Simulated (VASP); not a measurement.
## ZnSe (F-43m) under biaxial strain in the (001) plane

Strain engineering needs slopes: what does biaxial strain in the (001) plane do to the lattice and the band edges of ZnSe?

Main program and level: VASP 6.6.1; LDA; plane waves and PAW (Zn, Se), in the first sound run; inputs show where later runs differ.

### Step 1. Starting point

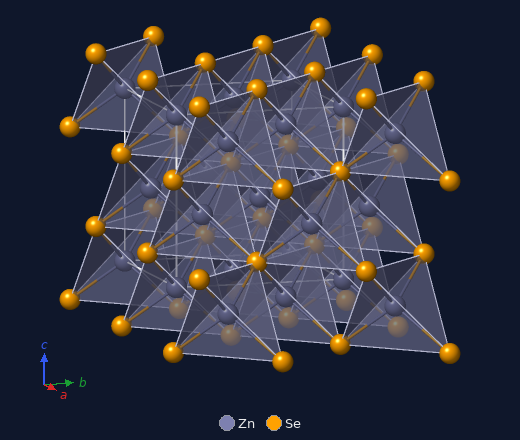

Start, viewed slightly off an axis; zinc blue, selenium orange. 2×1×1 cells are drawn. This picture shows the conventional cell, with its axes. Some periodic images of atoms are drawn too.

As a file:

```cif
data_structure
_symmetry_space_group_name_H-M 'P 1'
_symmetry_Int_Tables_number 1
_cell_length_a 4.0079
_cell_length_b 4.0079
_cell_length_c 4.0079
_cell_angle_alpha 60.000
_cell_angle_beta 60.000
_cell_angle_gamma 60.000
_cell_volume 45.52
loop_
_atom_site_label
_atom_site_type_symbol
_atom_site_fract_x
_atom_site_fract_y
_atom_site_fract_z
_atom_site_occupancy
Zn1 Zn 0.00000 0.00000 0.00000 1
Se2 Se 0.25000 0.25000 0.25000 1
```

### Step 2. Relax the crystal, LDA

The series starts from the cell that this level prefers, so that zero strain is near zero stress.

This step took 2 runs in a row; the last is shown.

Level: LDA; plane waves and PAW (Zn, Se).

Contents of INCAR:

```
SYSTEM = ZnSe
PREC = Accurate
ENCUT = 450
EDIFF = 1E-07
NELM = 120
ISMEAR = 0
SIGMA = 0.02
LREAL = .FALSE.
ALGO = Normal
GGA = CA
NBANDS = 15
LASPH = .TRUE.
LORBIT = 11
LWAVE = .FALSE.
LCHARG = .FALSE.
KPAR = 16
IBRION = 2
NSW = 40
ISIF = 3
EDIFFG = -0.005
POTIM = 0.4
```

Contents of POSCAR:

```
ZnSe
1.0
    0.0000000000      2.7878715480      2.7878715480
    2.7878715480      0.0000000000      2.7878715480
    2.7878715480      2.7878715480      0.0000000000
Zn Se
1 1
Direct
    0.0000000000      0.0000000000      0.0000000000
    0.2500000000      0.2500000000      0.2500000000
```

Contents of KPOINTS:

```
Automatic mesh
0
Gamma
9 9 9
0 0 0
```

Potentials, in the order of the species: Zn and Se (LDA family, release 64).

On the command line:

```
mpirun -np 16 vasp_std
```

The program printed:

```text
[banner, memory and clock lines left out]
running   16 mpi-ranks, on    1 nodes
[...]
|                                                                             |
|           W    W    AA    RRRRR   N    N  II  N    N   GGGG   !!!           |
|           W    W   A  A   R    R  NN   N  II  NN   N  G    G  !!!           |
|           W    W  A    A  R    R  N N  N  II  N N  N  G       !!!           |
|           W WW W  AAAAAA  RRRRR   N  N N  II  N  N N  G  GGG   !            |
|           WW  WW  A    A  R   R   N   NN  II  N   NN  G    G                |
|           W    W  A    A  R    R  N    N  II  N    N   GGGG   !!!           |
|                                                                             |
|     For optimal performance we recommend to set                             |
|       NCORE = 2 up to number-of-cores-per-socket                            |
|     NCORE specifies how many cores store one orbital (NPAR=cpu/NCORE).      |
|     This setting can greatly improve the performance of VASP for DFT.       |
[...]
DAV:  11    -0.737219246222E+01    0.73456E-05   -0.15887E-05  1582   0.644E-02    0.445E-03
DAV:  12    -0.737219250256E+01   -0.40342E-07   -0.25748E-06  1246   0.119E-02    0.120E-03
DAV:  13    -0.737219252548E+01   -0.22917E-07   -0.85885E-08   826   0.260E-03
   1 F= -.73721925E+01 E0= -.73721925E+01  d E =-.737219E+01
[...]
N       E                     dE             d eps       ncg     rms          rms(c)
DAV:   1    -0.737226729196E+01   -0.74789E-04   -0.82086E-04  1295   0.589E-01    0.600E-02
DAV:   2    -0.737220458417E+01    0.62708E-04   -0.19879E-04  1302   0.390E-01    0.219E-02
DAV:   3    -0.737219692448E+01    0.76597E-05   -0.70831E-06  1177   0.297E-02    0.106E-02
DAV:   4    -0.737219484676E+01    0.20777E-05   -0.12279E-06  1344   0.156E-02    0.400E-03
DAV:   5    -0.737219458860E+01    0.25816E-06   -0.22737E-07   846   0.860E-03    0.361E-04
DAV:   6    -0.737219459507E+01   -0.64701E-08   -0.95841E-08   634   0.347E-03
   2 F= -.73721946E+01 E0= -.73721946E+01  d E =-.206959E-05
 trial-energy change:   -0.000002  1 .order   -0.000003   -0.000006    0.000000
 step:   0.8166(harm=  0.9417)  dis= 0.00000  next Energy=    -7.372195 (dE=-0.211E-05)
 reached required accuracy - stopping structural energy minimisation
```

It took 4.2 s on 16 MPI ranks of Intel Xeon 6975P-C (Granite Rapids), shared host; peak memory 2.6 GiB.

Lines that name or quote the potential files are left out of all logs, and their timing lines are given in words.

OUTCAR, selected parts (step 2):

```text
  Total        0.0006529      0.0006529      0.0006529      0.0000000     -0.0000000      0.0000000
  in kB        0.0241518      0.0241518      0.0241518      0.0000000     -0.0000000      0.0000000
  external PRESSURE =       0.0241518 kB  Pullay stress =       0.0000000 kB

 POSITION                                       TOTAL-FORCE (eV/Angst)
 -----------------------------------------------------------------------------------
      0.00000      0.00000      0.00000         0.000000      0.000000      0.000000
      1.39365      1.39365      1.39365        -0.000000     -0.000000     -0.000000
 -----------------------------------------------------------------------------------
    total drift:                                0.000001      0.000001      0.000001

  FREE ENERGIE OF THE ION-ELECTRON SYSTEM (eV)
  ---------------------------------------------------
  free  energy   TOTEN  =        -7.3721945951 eV

  energy  without entropy=       -7.3721945951  energy(sigma->0) =       -7.37219460

 reached required accuracy - stopping structural energy minimisation

[... 3 further parts left out ...]
[key lines of the parts left out:]
E-fermi :   2.0449
```

This run gave:

| Property | Result |
| --- | --- |
| energy(sigma→0) of the program | -7.3722 eV |
| stress, compression positive | xx, yy, zz 0.00, 0.00, 0.00 GPa |
| volume | 43.309 Å³ |
| ionic steps | 2 |

### Step 3. Strain along the normal, LDA

One member in full: the plane is strained by -1 %, and the strain along the normal is moved by secant steps until the normal stress is under 0.012 GPa or five steps are spent; the atoms relax at each step.

This step took 3 runs, each at a new trial strain with the atoms of the one before; the last is shown.

Level: LDA; plane waves and PAW (Zn, Se); cell typed or built by script.

INCAR, as its differences from that of step 2:

```diff
@@ -15,7 +15,7 @@
 LCHARG = .FALSE.
-KPAR = 16
-IBRION = 2
-NSW = 40
-ISIF = 3
-EDIFFG = -0.005
-POTIM = 0.4
+KPAR = 4
+IBRION = 1
+NSW = 25
+ISIF = 2
+EDIFFG = -0.004
+POTIM = 0.3
```

Contents of POSCAR:

```
ZnSe
1.0
    0.0000000000      2.7594309490      2.8209536600
    2.7594309490      0.0000000000      2.8209536600
    2.7594309490      2.7594309490      0.0000000000
Zn Se
1 1
Direct
    0.0000000000      0.0000000000      0.0000000000
    0.2500000000      0.2500000000      0.2500000000
```

KPOINTS is that of step 2.

On the command line:

```
mpirun -np 4 vasp_std
```

The program printed:

```text
[banner, memory and clock lines left out]
running    4 mpi-ranks, on    1 nodes
[...]
LDA part: xc-table for (Slater(with rela. corr.)+CA(PZ))
 , standard interpolation
 POSCAR, INCAR and KPOINTS ok, starting setup
[...]
entering main loop
       N       E                     dE             d eps       ncg     rms          rms(c)
DAV:   1     0.808081940105E+02    0.80808E+02   -0.81989E+03  2250   0.127E+03
DAV:   2    -0.269777628448E+01   -0.83506E+02   -0.78902E+02  2558   0.244E+02
DAV:   3    -0.764249800392E+01   -0.49447E+01   -0.49274E+01  2740   0.605E+01
DAV:   4    -0.768225682438E+01   -0.39759E-01   -0.39755E-01  2747   0.592E+00
[...]
DAV:  11    -0.736960126221E+01    0.78193E-05   -0.16729E-05  3354   0.662E-02    0.468E-03
DAV:  12    -0.736960129159E+01   -0.29378E-07   -0.27001E-06  2670   0.123E-02    0.122E-03
DAV:  13    -0.736960131476E+01   -0.23168E-07   -0.93681E-08  1797   0.261E-03
   1 F= -.73696013E+01 E0= -.73696013E+01  d E =-.736960E+01
 BRION: g(F)=  0.266E-47 g(S)=  0.000E+00
 reached required accuracy - stopping structural energy minimisation
```

The job ended after 8.4 s (4 MPI ranks; peak memory 0.61 GiB).

OUTCAR, selected parts (step 3):

```text
  Total        0.2353958      0.2353958      0.0000888      0.0000000      0.0000000      0.0000000
  in kB        8.7789851      8.7789851      0.0033109      0.0000000      0.0000000      0.0000000
  external PRESSURE =       5.8537604 kB  Pullay stress =       0.0000000 kB

 POSITION                                       TOTAL-FORCE (eV/Angst)
 -----------------------------------------------------------------------------------
      0.00000      0.00000      0.00000         0.000000     -0.000000     -0.000000
      1.37972      1.37972      1.41048        -0.000000      0.000000      0.000000
 -----------------------------------------------------------------------------------
    total drift:                                0.000001      0.000001     -0.000001

  FREE ENERGIE OF THE ION-ELECTRON SYSTEM (eV)
  ---------------------------------------------------
  free  energy   TOTEN  =        -7.3696013148 eV

  energy  without entropy=       -7.3696013148  energy(sigma->0) =       -7.36960131

[... 1 part as in an earlier step ...]

[... 3 further parts left out ...]
[key lines of the parts left out:]
E-fermi :   2.1495
```

Numbers from this step:

- energy(sigma→0) of the program: -7.3696 eV
- stress, compression positive: xx, yy, zz 0.88, 0.88, 0.00 GPa
- ionic steps: 1

### Step 4. Band edges, HSE06

Short lines in KPOINTS_OPT sample the zone centre along and across the axis, for masses, and the other valleys.

Level: HSE06; plane waves and PAW (Zn, Se); cell typed or built by script.

Contents of INCAR:

```
SYSTEM = ZnSe
PREC = Accurate
ENCUT = 450
EDIFF = 1E-06
NELM = 100
ISMEAR = 0
SIGMA = 0.02
LREAL = .FALSE.
ALGO = Normal
LHFCALC = .TRUE.
AEXX = 0.25
GGA = PE
HFSCREEN = 0.2
LASPH = .TRUE.
NBANDS = 14
PRECFOCK = Fast
LWAVE = .FALSE.
LCHARG = .FALSE.
KPAR = 4
```

POSCAR is that of step 3.

Contents of KPOINTS:

```
Automatic mesh
0
Gamma
5 5 5
0 0 0
```

Contents of KPOINTS_OPT:

```
Line mode
6
Line-mode
Reciprocal
  0.00000000   0.00000000   0.00000000
  0.02244844   0.02244844   0.00000000

  0.00000000   0.00000000   0.00000000
  0.00000000  -0.02195885  -0.02195885

  0.31000000   0.31000000   0.00000000
  0.50000000   0.50000000   0.00000000

  0.00000000   0.31000000   0.31000000
  0.00000000   0.50000000   0.50000000

  0.45000000   0.45000000   0.45000000
  0.50000000   0.50000000   0.50000000

  0.45000000   0.00000000   0.00000000
  0.50000000   0.00000000   0.00000000

  0.42500000   0.42500000   0.00000000
  0.42500000   0.44695885   0.02195885

  0.50000000   0.50000000   0.50000000
  0.48447275   0.51552725   0.50000000
```

On the command line:

```
mpirun -np 4 vasp_std
```

The program printed:

```text
[banner, memory and clock lines left out]
running    4 mpi-ranks, on    1 nodes
[...]
|                                                                             |
|               ----> ADVICE to this user running VASP <----                  |
|                                                                             |
|     You enforced a specific xc type in the INCAR file but a different       |
|     [... a line on the potential file left out ...]
|     I HOPE YOU KNOW WHAT YOU ARE DOING!                                     |
|                                                                             |

 LDA part: xc-table for (Slater+PW92), standard interpolation
 found WAVECAR, reading the header
 POSCAR, INCAR and KPOINTS ok, starting setup
[...]
reading WAVECAR
 the WAVECAR file was read successfully
 initial charge from wavefunction
 entering main loop
       N       E                     dE             d eps       ncg     rms          rms(c)
DAV:   1    -0.743915856818E+01   -0.74392E+01   -0.13924E+00   636   0.334E+01    0.291E+00
DAV:   2    -0.739306856000E+01    0.46090E-01   -0.29238E-01   588   0.120E+01    0.154E+00
DAV:   3    -0.739211604932E+01    0.95251E-03   -0.30391E-02   642   0.312E+00    0.972E-01
DAV:   4    -0.739135290046E+01    0.76315E-03   -0.26663E-03   540   0.706E-01    0.580E-01
[...]
DAV:   8    -0.739107877052E+01    0.62699E-05   -0.35123E-06   558   0.153E-02    0.562E-02
DAV:   9    -0.739107726997E+01    0.15006E-05   -0.12780E-06   510   0.929E-03    0.298E-02
DAV:  10    -0.739107705462E+01    0.21535E-06   -0.48071E-07   372   0.595E-03
   1 F= -.73910771E+01 E0= -.73910771E+01  d E =-.326284E-19
 Start KPOINTS_OPT (optional k-point list driver)
k-point batch [1-18\48]
       N       E                     dE             ncg
DAV:   1     0.511865860383E+03   -0.32813E+04      504
DAV:   2    -0.141445465892E+04   -0.19263E+04      534
DAV:   3    -0.156871451745E+04   -0.15426E+03      594
DAV:   4    -0.157231821608E+04   -0.36037E+01      600
DAV:   5    -0.157234651225E+04   -0.28296E-01      612
DAV:   6    -0.157234672395E+04   -0.21170E-03      588
DAV:   7    -0.157234672634E+04   -0.23952E-05      468
DAV:   8    -0.157234672646E+04   -0.11808E-06      438
[...]
k-point batch [37-48\48]
       N       E                     dE             ncg
DAV:   1     0.322205173880E+04   -0.63780E+04      336
DAV:   2     0.187513434311E+04   -0.13469E+04      348
DAV:   3     0.178661407491E+04   -0.88520E+02      456
DAV:   4     0.178510710549E+04   -0.15070E+01      396
DAV:   5     0.178509687061E+04   -0.10235E-01      414
DAV:   6     0.178509679850E+04   -0.72107E-04      408
DAV:   7     0.178509679782E+04   -0.68176E-06      282
```

The job ended after 2.8 min (4 MPI ranks; peak memory 1.1 GiB).

From OUTCAR (step 4):

```text
  LATTYP: Found a body centered tetragonal cell.
 ALAT       =     3.9024246725
 C/A-ratio  =     1.4457440677

 Subroutine GETGRP returns: Found  8 space group operations
 (whereof  8 operations were pure point group operations)

The static configuration has the point symmetry D_2d.

 Found     18 irreducible k-points:

   k-points           NKPTS =     18   k-points in BZ     NKDIM =    125   number of bands    NBANDS=     14

   dimension x,y,z NGX =    28 NGY =   28 NGZ =   28
   dimension x,y,z NGXF=    56 NGYF=   56 NGZF=   56

   ENCUT  =  450.0 eV  33.07 Ry    5.75 a.u.   6.83  6.83  6.75*2*pi/ulx,y,z

   NELECT =      18.0000    total number of electrons

  exchange ACFDT corr.  =         0.00000000  see jH, gK, PRB 81, 115126

 E-fermi :   1.8090

 k-point     1 :       0.0000    0.0000    0.0000
  band No.  band energies     occupation
    ...
      5      -6.3735      2.00000
      6      -6.3700      2.00000
      7       1.5966      2.00000
      8       1.6886      2.00000
      9       1.6886      2.00000
     10       4.3504      0.00000
     11       8.6280      0.00000
     12       8.6280      0.00000
     13       8.6283      0.00000
     14      13.2465      0.00000

 k-point     2 :       0.2000    0.0000    0.0000
  band No.  band energies     occupation
    ...
      5      -6.3739      2.00000
      6      -6.3733      2.00000
      7      -0.9326      2.00000
      8       1.2163      2.00000
      9       1.3129      2.00000
     10       5.6890      0.00000
     11       8.9979      0.00000
     12       9.2227      0.00000
     13       9.2352      0.00000
     14      13.1925      0.00000

 POSITION                                       TOTAL-FORCE (eV/Angst)
 -----------------------------------------------------------------------------------
      0.00000      0.00000      0.00000         0.000000      0.000000      0.000000
      1.37972      1.37972      1.41048        -0.000000     -0.000000      0.000000
 -----------------------------------------------------------------------------------
    total drift:                                0.000003      0.000003     -0.000030

  FREE ENERGIE OF THE ION-ELECTRON SYSTEM (eV)
  ---------------------------------------------------
  free  energy   TOTEN  =        -7.3910770546 eV

  energy  without entropy=       -7.3910770546  energy(sigma->0) =       -7.39107705

[... 1 part as in an earlier step ...]

[... 7 further parts left out ...]
```

Numbers from this step:

| Item | Value |
| --- | --- |
| energy(sigma→0) of the program | -7.3911 eV |

### Step 5. All members

Hybrid runs start from orbitals of a short LDA run, not shown.

Runs beyond LDA use the data sets made with LDA; this shifts their levels slightly, and their total energies have another zero.

The other members went through these steps as far as the tables show, with the same cutoff and, step by step, the same mesh; 42 runs are not shown. The session took 1.9 core hours (wall time by ranks) on a shared machine.

```csv
in-plane strain (%),strain along the normal (%),"in-plane stress, tension positive (GPa)",energy above the unstrained row (meV/atom),"gap on the mesh, LDA (eV)"
-2.000,2.396,-1.812,5.018,1.276
-1.500,1.804,-1.339,2.820,1.276
-1.000,1.207,-0.878,1.280,1.276
-0.500,0.608,-0.432,0.344,1.276
0,0.000,-0.004,0.000,1.274
0.500,-0.605,0.416,0.227,1.229
1.000,-1.217,0.822,1.016,1.186
1.500,-1.835,1.213,2.338,1.143
2.000,-2.459,1.592,4.183,1.102
```

Slopes at zero strain, from cubics through all rows: strain ratio -1.212, stress over strain 85 GPa. For a cubic crystal strained in (001) the ratio is −2C₁₂/C₁₁.

Band edges at HSE06, counted from the valence-band top at Γ, with one row partly withheld:

```csv
in-plane strain (%),gap (eV),conduction band at Γ (eV),Δ or X valley along z (eV),Δ or X valley along x (eV),L valley along [111] (eV),L valley along [-111] (eV),second valence level below the top (eV),third valence level below the top (eV)
-2.000,2.663,2.663,3.829,3.592,3.717,3.717,0.000,0.193
-1.500,?,?,3.812,3.637,3.739,3.739,0.000,0.141
-1.000,2.662,2.662,3.797,3.681,3.756,3.756,0.000,0.092
-0.500,2.659,2.660,3.782,3.725,3.769,3.769,0.000,0.045
0,2.656,2.656,3.768,3.768,3.778,3.778,0.000,0.000
0.500,2.609,2.609,3.713,3.768,3.740,3.740,0.043,0.043
1.000,2.563,2.563,3.660,3.770,3.700,3.700,0.083,0.083
1.500,2.518,2.519,3.610,3.772,3.659,3.659,0.122,0.122
2.000,2.475,2.475,3.563,3.776,3.616,3.616,0.159,0.159
```

Conduction masses, in electron masses:

```
in-plane strain (%)  conduction mass at Γ, along the axis  conduction mass at Γ, across it
             -2.000                                 0.139                            0.140
             -1.500                                 0.139                            0.139
             -1.000                                 0.138                            0.139
             -0.500                                 0.139                            0.139
                  0                                 0.138                            0.138
              0.500                                 0.137                            0.137
              1.000                                 0.138                            0.137
              1.500                                 0.137                            0.137
              2.000                                 0.137                            0.136
```

### Step 6. Working out the slope

The quantity to fit is the conduction level at Γ above the mean of the three top valence levels at HSE06: 2.727, 2.692, 2.675, 2.656, 2.638, 2.619, 2.600, 2.581 eV in the rows shown.

A least-squares parabola through the 8 rows shown, with e the strain in %: E = − 6.02e-4 e² − 0.03662 e + 2.656 (eV), r.m.s. residual 1.0e-4 eV.

For the withheld row, e = -1.5, the fit gives 2.7100 eV.

### Step 7. Prediction against calculation

The calculation gives 2.7100 eV, so the prediction is right to the last digit shown.

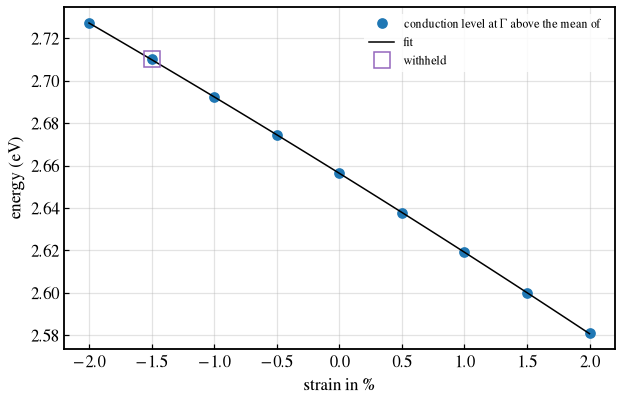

The rows, the fit and the withheld row.

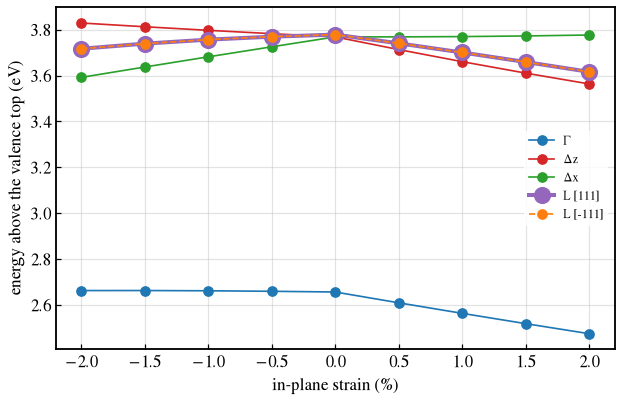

Conduction valleys at HSE06.

### Step 8. Results

| Property | Result |
| --- | --- |
| ratio of normal to in-plane strain | -1.212 |
| biaxial modulus | 85 GPa |
| gap of the unstrained cell, HSE06 | 2.66 eV |
| slope at zero strain of the conduction level at Γ above the mean of the three top valence levels, HSE06 | -37 meV per % |
| error of the predicted row | 0.0 meV |
| valence shear potential \|b\|, HSE06 | 1.32 eV |

In words: As a check, the curvature of the energy gives 85 GPa for the same modulus (energy per volume = M × strain²), 0 % from the slope of the stress. At HSE06 the lowest conduction valley is Γ throughout, and the gap runs between 2.47 and 2.66 eV. Without spin-orbit coupling the three valence levels split by 3|b| times the difference of the strains; the rows within 1 % give |b| = 1.32 eV. Hole masses are left out throughout, since the top bands are degenerate or cross in many series; of conduction masses, those of the Γ, L and (for Si and Ge under (001) strain) Δ valleys are kept where they change by under an eighth between rows. HSE06 ran on a coarser mesh than the semilocal levels. Spin-orbit coupling is left out at HSE06, so the valence splittings there lack it. Δ or X levels are the lowest on their line, refined by a parabola unless they lie at X; the gap is read from all points sampled and can differ from the lowest valley by some meV, or by tens of meV where strain moves the valence top off Γ. Temperature, zero-point motion and excitons are left out.

[Lines on the potential files, build, host, timing and source positions are cut from VASP's logs without a mark.]

[Logs are printed without paths, hosts, clocks, repeated set-up lines and the standing remarks that a program may print on its own settings, such as how far it seeks lower states.]

[Hosts, paths, dates, database ids (printed as entryN), source tags and the programs' standing remarks are cut or masked in the printed files.]

[In band tables of VASP the shares of atoms and orbitals are scaled to a sum of 1 inside the atoms' spheres.]
